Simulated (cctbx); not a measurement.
# Bonding in the diffraction of LiO₂

LiO₂ (space group Fm3̄m, No. 225); a = 4.674 Å. Static structure factors of the conventional cell, from a PBE density from GPAW (a 550 eV cutoff and 7 × 7 × 7 k-points), are set against those of free spherical atoms at the same places. The geometry is the one relaxed with PBE. The right panel gives the relative changes of the structure factors for X-rays and for electrons, without the weakest reflections.

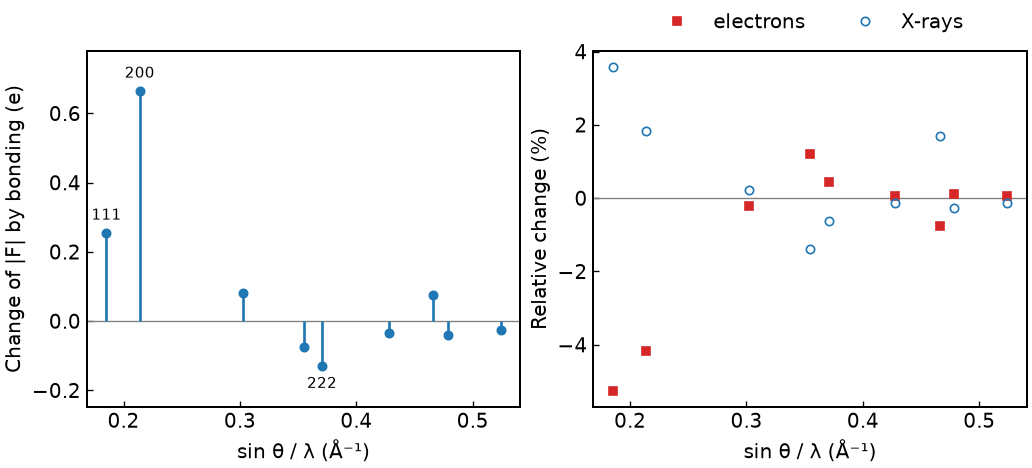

Among the reflections shown the largest change is on 200: |F| goes from 36.02 to 36.69 e, a change of +1.8 %. Past 0.35 Å⁻¹ no reflection shown changes by more than 0.14 e. The outer electrons, which bonding moves, are spread out in space, so they scatter to low angles; the compact cores rule the rest.

Whether LiO₂ takes this structure at room conditions isn't tested here.

Values given without a source come from calculations.

Measured cost of this study's runs, whether or not they are used above (LiO2), on shared hosts:

| program | run | level | atoms | k-mesh | cutoff | hardware | wall time |
| --- | --- | --- | --- | --- | --- | --- | --- |
| GPAW | SCF and density | PBE | 3 | 7×7×7 | 550 eV | 4 MPI ranks of Arm Neoverse V2 | 3.7 s |
| cctbx | structure factors | – | – | – | – | 1 thread of Arm Neoverse V2 | 0.24 s |

Each time is that of one step. Some steps read the files of earlier runs, which need not all be listed here.
